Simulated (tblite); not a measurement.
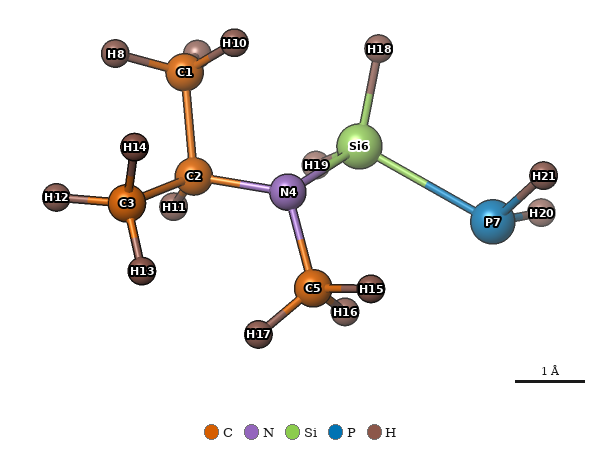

Fig. 1: The input geometry (ball-and-stick view, seen at a tilt; atoms are numbered from 1 in the order of the input).

## Geometry relaxation of C4H14NPSi (part 1 of 2)

System: C4H14NPSi, SMILES CC(C)N(C)[SiH2]P.
Method: GFN2-xTB geometry optimisation, gas phase (tblite 0.8.0).

It belongs to a series of runs on one base structure; here: H on N replaced by iPr.

Log:
```
step      E/eV     max force
  0    -621.53713    1.693
  1    -621.80496    1.486
  2    -622.13803    1.078
  3    -622.29816    0.951
  4    -622.49892    0.580
  5    -622.54265    0.488
  6    -622.58188    0.453
  7    -622.60340    0.449
  8    -622.63416    0.413
  9    -622.66414    0.494
 10    -622.69589    0.418
 11    -622.72316    0.397
 12    -622.74448    0.369
 13    -622.76211    0.314
 14    -622.77598    0.248
 15    -622.78390    0.180
 16    -622.78866    0.163
 17    -622.79256    0.147
 18    -622.79754    0.193
 19    -622.80403    0.238
 20    -622.81092    0.236
 21    -622.81754    0.183
 22    -622.82430    0.195
 23    -622.83111    0.214
 24    -622.83752    0.225
 25    -622.84293    0.196
 26    -622.84733    0.161
 27    -622.85179    0.152
 28    -622.85654    0.182
 29    -622.86126    0.171
 30    -622.86577    0.141
 31    -622.86999    0.137
 32    -622.87406    0.165
 33    -622.87845    0.193
 34    -622.88341    0.189
 35    -622.88916    0.203
 36    -622.89595    0.243
 37    -622.89997    0.292
 38    -622.90553    0.213
 39    -622.90885    0.173
 40    -622.91335    0.161
 41    -622.91648    0.232
 42    -622.92214    0.256
 43    -622.92667    0.167
 44    -622.93064    0.134
 45    -622.93397    0.131
 46    -622.93742    0.243
 47    -622.94120    0.237
 48    -622.94428    0.120
 49    -622.94701    0.095
 50    -622.94827    0.127
 51    -622.95218    0.180
 52    -622.95506    0.146
 53    -622.95763    0.100
 54    -622.95922    0.106
 55    -622.96084    0.104
 56    -622.96294    0.119
 57    -622.96540    0.137
 58    -622.96795    0.152
 59    -622.97048    0.125
 60    -622.97313    0.091
 61    -622.97524    0.096
 62    -622.97710    0.084
 63    -622.97838    0.078
 64    -622.97991    0.093
 65    -622.98222    0.130
 66    -622.98569    0.180
 67    -622.98849    0.214
 68    -622.99241    0.152
 69    -622.99540    0.122
 70    -623.00179    0.166
 71    -623.00563    0.216
 72    -623.01166    0.400
 73    -623.02001    0.197
 74    -623.02663    0.191
 75    -623.03116    0.254
 76    -623.03455    0.166
 77    -623.03844    0.152
 78    -623.04659    0.207
 79    -623.05022    0.188
 80    -623.05404    0.107
 81    -623.05760    0.127
 82    -623.05995    0.122
 83    -623.06408    0.135
 84    -623.06671    0.089
 85    -623.06845    0.123
 86    -623.07015    0.098
 87    -623.07206    0.104
 88    -623.07444    0.090
 89    -623.07604    0.069
 90    -623.07741    0.084
 91    -623.07836    0.064
 92    -623.07908    0.054
 93    -623.07981    0.056
 94    -623.08064    0.058
 95    -623.08167    0.046
 96    -623.08231    0.050
 97    -623.08294    0.049
 98    -623.08359    0.063
 99    -623.08462    0.080
100    -623.08614    0.089
101    -623.08799    0.080
102    -623.08947    0.088
103    -623.09048    0.082
104    -623.09140    0.075
105    -623.09269    0.068
106    -623.09437    0.068
107    -623.09563    0.074
108    -623.09678    0.077
109    -623.09768    0.064
110    -623.09865    0.058
111    -623.09985    0.078
112    -623.10144    0.101
113    -623.10309    0.098
114    -623.10385    0.115
115    -623.10486    0.069
116    -623.10551    0.055
117    -623.10654    0.053
118    -623.10746    0.063
119    -623.10885    0.075
120    -623.11047    0.075
121    -623.11229    0.083
122    -623.11398    0.093
123    -623.11499    0.101
124    -623.11654    0.097
125    -623.11834    0.097
126    -623.12062    0.070
127    -623.12233    0.086
128    -623.12400    0.084
129    -623.12605    0.092
130    -623.12821    0.084
131    -623.12931    0.117
132    -623.13083    0.083
133    -623.13151    0.077
134    -623.13218    0.050
135    -623.13249    0.042
136    -623.13306    0.044
137    -623.13342    0.049
138    -623.13388    0.061
139    -623.13440    0.064
140    -623.13503    0.062
141    -623.13577    0.070
142    -623.13671    0.080
143    -623.13799    0.081
144    -623.13961    0.084
145    -623.14150    0.096
146    -623.14351    0.091
147    -623.14553    0.105
148    -623.14745    0.109
149    -623.14907    0.086
150    -623.15030    0.105
151    -623.15101    0.102
152    -623.15217    0.079
153    -623.15299    0.047
154    -623.15388    0.050
155    -623.15452    0.063
156    -623.15510    0.050
157    -623.15572    0.049
158    -623.15637    0.057
159    -623.15702    0.061
160    -623.15765    0.049
161    -623.15809    0.054
162    -623.15848    0.039
163    -623.15889    0.038
164    -623.15981    0.047
165    -623.16037    0.052
166    -623.16123    0.053
167    -623.16185    0.051
168    -623.16254    0.061
169    -623.16314    0.062
170    -623.16363    0.055
171    -623.16402    0.049
172    -623.16441    0.045
173    -623.16489    0.047
174    -623.16552    0.055
175    -623.16600    0.047
176    -623.16641    0.049
177    -623.16680    0.045
178    -623.16716    0.045
179    -623.16743    0.035
180    -623.16757    0.023
181    -623.16769    0.022
182    -623.16780    0.020
183    -623.16789    0.029
184    -623.16798    0.021
185    -623.16806    0.019
186    -623.16813    0.022
187    -623.16820    0.020
188    -623.16826    0.021
189    -623.16832    0.014
190    -623.16835    0.012
191    -623.16838    0.008
```

Trajectory as extended XYZ (Å, eV, eV/Å), 11 of the 192 frames kept, from step=0 to step=191:
```
21
Properties=species:S:1:pos:R:3:forces:R:3 step=0 energy=-621.53713
C    -1.3914    0.0907   -1.4126   -0.5940  -0.1230  -0.2140
C    -1.1193   -0.3485    0.0190   -0.8460   0.5500  -0.1830
C    -2.3128    0.1704    0.8160   -0.4790   0.6320  -0.3960
N     0.0967    0.3232    0.3952    1.1870  -1.0900  -0.4360
C     0.5647    0.0417    1.7428    1.3800   0.1140   0.0760
Si    1.3740   -0.2301   -0.7260    0.2660   1.1980  -0.1150
P     3.2953    0.1012    0.3645    0.6060   0.0510   1.0470
H    -2.4898    0.2196   -1.5167    0.7610  -0.4740  -0.5610
H    -0.9493   -0.6688   -2.0780   -0.5160   0.8010  -0.1640
H    -0.9512    1.0888   -1.5196   -0.0730  -0.4470  -0.3270
H    -1.0739   -1.4516    0.0304    0.0970   0.1030   0.4320
H    -3.1780   -0.4791    0.5604    0.4620   0.4720   0.6300
H    -2.1159    0.2456    1.8972   -0.4050  -0.1330  -0.5940
H    -2.5217    1.1937    0.3806    0.0850  -0.9170   0.9770
H     1.1554    0.9374    2.0521   -0.4850  -0.5420   0.0910
H     1.3180   -0.7921    1.6707   -0.7950   0.3430   0.8990
H    -0.2044   -0.1818    2.4787    0.0310   0.0610  -0.2590
H     1.4076    0.6053   -1.9311   -0.1820  -0.1140  -0.0030
H     1.1670   -1.6467   -0.9983    0.2200  -0.1950  -0.0570
H     4.3073   -0.7321   -0.2608   -0.7490   1.2850  -0.2190
H     3.6127    1.5301    0.1898    0.0310  -1.5740  -0.6240
21
Properties=species:S:1:pos:R:3:forces:R:3 step=19 energy=-622.80403
C    -1.4171    0.0658   -1.4630    0.0330  -0.0600   0.1120
C    -1.1555   -0.3255   -0.0073    0.1000  -0.0380   0.0620
C    -2.2904    0.2518    0.8498    0.0400  -0.0120  -0.0490
N     0.1944    0.0955    0.3872   -0.0410  -0.0930   0.0190
C     0.5277    0.0085    1.8084   -0.0680  -0.0180  -0.0480
Si    1.5069   -0.2136   -0.6994   -0.1440  -0.1840   0.0450
P     3.3975    0.0639    0.4732   -0.0990  -0.0820   0.0430
H    -2.4860    0.0207   -1.6599    0.0500  -0.0380  -0.0620
H    -0.9039   -0.6126   -2.1389   -0.0120   0.0910  -0.0280
H    -1.0696    1.0812   -1.6433   -0.0580  -0.0930   0.0350
H    -1.2177   -1.4259    0.0690    0.0110   0.0400   0.0340
H    -3.1872   -0.3306    0.6518   -0.0500   0.0540  -0.0390
H    -2.0988    0.1868    1.9166   -0.0450   0.0230  -0.0470
H    -2.4869    1.2888    0.5926    0.0970   0.0430   0.0240
H     1.0637    0.9116    2.1091    0.1020  -0.0570  -0.0630
H     1.1455   -0.8661    2.0375    0.0240   0.0640   0.0170
H    -0.3600   -0.0551    2.4285   -0.0220  -0.0180  -0.0380
H     1.4393    0.6653   -1.8684   -0.0170   0.0540   0.0080
H     1.5722   -1.6224   -1.1883   -0.0170   0.2020   0.0500
H     4.1713   -0.5064   -0.5131    0.0710   0.0250  -0.0410
H     3.6456    1.3353    0.0123    0.0430   0.0950  -0.0320
21
Properties=species:S:1:pos:R:3:forces:R:3 step=38 energy=-622.90553
C    -1.4048   -0.0781   -1.4381   -0.0060  -0.0690   0.0140
C    -1.1743   -0.3997    0.0335    0.0310  -0.0020   0.0330
C    -2.2400    0.3616    0.8210    0.0040  -0.0400   0.0210
N     0.1899   -0.0687    0.4208    0.0300   0.2070  -0.0390
C     0.5337   -0.0518    1.8350   -0.0130  -0.0540  -0.0160
Si    1.4740   -0.1859   -0.7108   -0.0200  -0.1300  -0.1480
P     3.3728    0.0726    0.4376    0.0950  -0.0240   0.0650
H    -2.4210   -0.3486   -1.7109   -0.0420   0.0080  -0.0240
H    -0.7264   -0.6307   -2.0760    0.0140   0.0120  -0.0470
H    -1.2705    0.9883   -1.6002    0.0350  -0.0680  -0.0560
H    -1.3476   -1.4772    0.1893    0.0400  -0.0430   0.0060
H    -3.2063    0.1047    0.4027   -0.1540   0.0280  -0.0070
H    -2.2580    0.0811    1.8671   -0.0030   0.0570   0.1200
H    -2.0967    1.4337    0.7248    0.0680   0.0210   0.0740
H     1.1985    0.7937    2.0426   -0.0390  -0.0840  -0.0530
H     1.0520   -0.9687    2.1356   -0.0340   0.0050   0.0340
H    -0.3471    0.0614    2.4574   -0.0470   0.0060  -0.0180
H     1.3590    0.8308   -1.7612    0.0040   0.0800  -0.0330
H     1.5603   -1.5067   -1.3822    0.0450   0.0790   0.0720
H     4.1634   -0.3779   -0.5958    0.0270  -0.0380  -0.0280
H     3.5802    1.3831    0.0622   -0.0360   0.0510   0.0320
21
Properties=species:S:1:pos:R:3:forces:R:3 step=57 energy=-622.96540
C    -1.4442   -0.2404   -1.4418    0.0060   0.0650  -0.0290
C    -1.1700   -0.3832    0.0485   -0.0180  -0.0510  -0.0310
C    -2.1977    0.4476    0.8317    0.0330  -0.0020  -0.0030
N     0.1885    0.0215    0.3802   -0.0010   0.0080   0.0480
C     0.5037   -0.1011    1.7920    0.0150  -0.0380   0.0900
Si    1.4817   -0.0928   -0.7474   -0.0370  -0.0270  -0.0530
P     3.3786    0.0598    0.4300    0.1140   0.0340  -0.0680
H    -2.4497   -0.5935   -1.6689    0.0810   0.0250   0.0170
H    -0.7337   -0.8073   -2.0357   -0.0690  -0.0290   0.0420
H    -1.3644    0.8059   -1.7211   -0.0260   0.0130  -0.0480
H    -1.3031   -1.4398    0.3244    0.0090  -0.1140  -0.0030
H    -3.1450    0.4611    0.2972    0.0330   0.0110   0.0710
H    -2.3697    0.0317    1.8224   -0.0710   0.0510  -0.0410
H    -1.8344    1.4669    0.9373   -0.0670   0.0320  -0.0510
H     1.3297    0.5676    2.0411    0.0060  -0.0390  -0.0270
H     0.7952   -1.1218    2.0625   -0.0060  -0.0230   0.0190
H    -0.3505    0.1793    2.4032    0.0400   0.0520  -0.0120
H     1.3424    0.9740   -1.7485    0.0020  -0.0170   0.0090
H     1.6053   -1.3953   -1.4377    0.0060   0.0340  -0.0130
H     4.1836   -0.2424   -0.6548   -0.0460   0.0490   0.0620
H     3.5448    1.4190    0.2396   -0.0030  -0.0330   0.0220
21
Properties=species:S:1:pos:R:3:forces:R:3 step=76 energy=-623.03455
C    -1.4381   -0.3750   -1.4160    0.0110   0.0140  -0.0160
C    -1.1802   -0.4187    0.0853    0.0920  -0.0130  -0.0620
C    -2.1535    0.5498    0.7747    0.0590  -0.0370  -0.0030
N     0.2040   -0.0980    0.4143    0.0390  -0.0340   0.0300
C     0.5014   -0.2283    1.8282   -0.0420  -0.0450  -0.0910
Si    1.4670   -0.0454   -0.7524    0.0310   0.0330   0.0800
P     3.4320    0.1011    0.3362   -0.0400  -0.0890  -0.0460
H    -2.4555   -0.7031   -1.6141   -0.0140  -0.0230  -0.0080
H    -0.7595   -1.0202   -1.9645   -0.0170  -0.0040   0.0580
H    -1.3278    0.6399   -1.7853    0.0360   0.0040  -0.0060
H    -1.3966   -1.4414    0.4373    0.0570  -0.0020   0.0140
H    -3.0654    0.6087    0.1914   -0.1060   0.0460   0.0250
H    -2.4178    0.2309    1.7784    0.0750  -0.0210   0.0440
H    -1.7076    1.5373    0.8252   -0.0010   0.0950  -0.0310
H     1.5559   -0.0057    1.9928   -0.0290  -0.0510   0.0460
H     0.2947   -1.2453    2.1788    0.0100  -0.0030   0.0280
H    -0.0887    0.4676    2.4277   -0.0280   0.0230  -0.0670
H     1.2563    1.1149   -1.6293    0.0010   0.0120  -0.0380
H     1.6403   -1.2501   -1.5852   -0.0160  -0.0260  -0.0170
H     4.2108    0.1243   -0.8089   -0.1440   0.0470   0.0670
H     3.4192    1.4737    0.4392    0.0270   0.0720  -0.0080
21
Properties=species:S:1:pos:R:3:forces:R:3 step=96 energy=-623.08231
C    -1.4095   -0.4008   -1.4295   -0.0220   0.0130   0.0100
C    -1.1792   -0.4345    0.0737    0.0310  -0.0010   0.0090
C    -2.0983    0.5822    0.7603   -0.0080  -0.0020   0.0010
N     0.2117   -0.1891    0.4195    0.0250  -0.0130  -0.0100
C     0.4756   -0.2997    1.8381    0.0420   0.0010  -0.0110
Si    1.4570   -0.0311   -0.7468   -0.0220   0.0240  -0.0100
P     3.4140    0.1444    0.3280   -0.0150  -0.0140   0.0080
H    -2.4516   -0.6249   -1.6430   -0.0070  -0.0300  -0.0020
H    -0.7861   -1.1310   -1.9333   -0.0370  -0.0170  -0.0050
H    -1.1809    0.5822   -1.8276   -0.0160   0.0150   0.0080
H    -1.4438   -1.4429    0.4384   -0.0090   0.0320  -0.0030
H    -3.1068    0.4986    0.3644   -0.0090  -0.0130   0.0020
H    -2.1409    0.4106    1.8330   -0.0030   0.0430  -0.0260
H    -1.7356    1.5908    0.5752    0.0030  -0.0100  -0.0010
H     1.5525   -0.3478    2.0063   -0.0340  -0.0120   0.0180
H     0.0168   -1.2088    2.2412    0.0320   0.0150   0.0010
H     0.0853    0.5613    2.3897    0.0100  -0.0270  -0.0340
H     1.2419    1.1389   -1.6178   -0.0040   0.0040   0.0340
H     1.6270   -1.2100   -1.6169    0.0260  -0.0190  -0.0150
H     4.1096    0.3246   -0.8477    0.0330   0.0020   0.0120
H     3.3322    1.5037    0.5491   -0.0160   0.0090   0.0160
```

Run time: the GFN2-xTB geometry optimisation behind this (21 atoms in its input) took 1.4 s of wall time on one thread of Arm Neoverse V2, with a peak memory of 0.18 GiB. The host was shared with other jobs.
